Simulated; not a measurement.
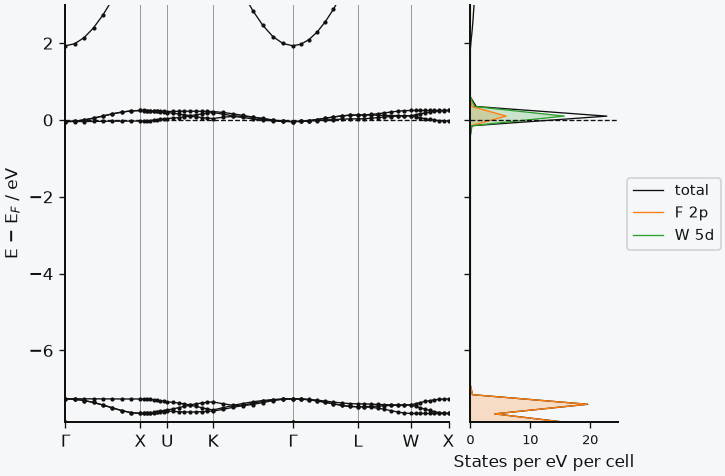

Band structure and density of states. Energies are counted from the Fermi level. The path runs straight from each named point to the next. The partial curves are projected on Löwdin-orthogonalised atomic shells.

Q: What lattice type does the k path imply?

A: A face-centred cubic lattice: the path Γ–X–U–K–Γ–L–W–X runs through the special points of its Brillouin zone.

The material is NaWF₆, space group Fm-3m, 8 atoms in the cell.

Computed with an electronic-structure code: DFT with r2SCAN, PAW plane waves, no spin polarisation, 7×7×7 k mesh, 500 eV cutoff.

Q: Does this material conduct, going by its bands?

A: A metal: bands cross the Fermi level along this path.

Q: Are there flat bands near the Fermi level?

A: 3 bands within 1.5 eV of the Fermi level are narrower than 0.3 eV along the path; they lie between 0.0 and 0.2 eV and signal localised states.

Q: What is the density of states at the Fermi level?

A: The density of states at the Fermi level isn't well fixed here: it changes fast, and within 0.3 eV it runs from 0.1 to 23 per eV and cell.

The structure was built from a prototype or by substitution, so it need not be a known phase. The electron count is odd and the run has no spin polarisation, so a magnetic state may lie lower. The atoms aren't at rest in this cell (largest force 4.1 eV/Å), so the relaxed material can differ. The cell is at 21 GPa in this functional. Spin-orbit coupling is left out, which matters for W.

Cost: the run behind this (8 atoms in its input) needed 76 s of wall time on one thread (processor not recorded). The program was a development build.
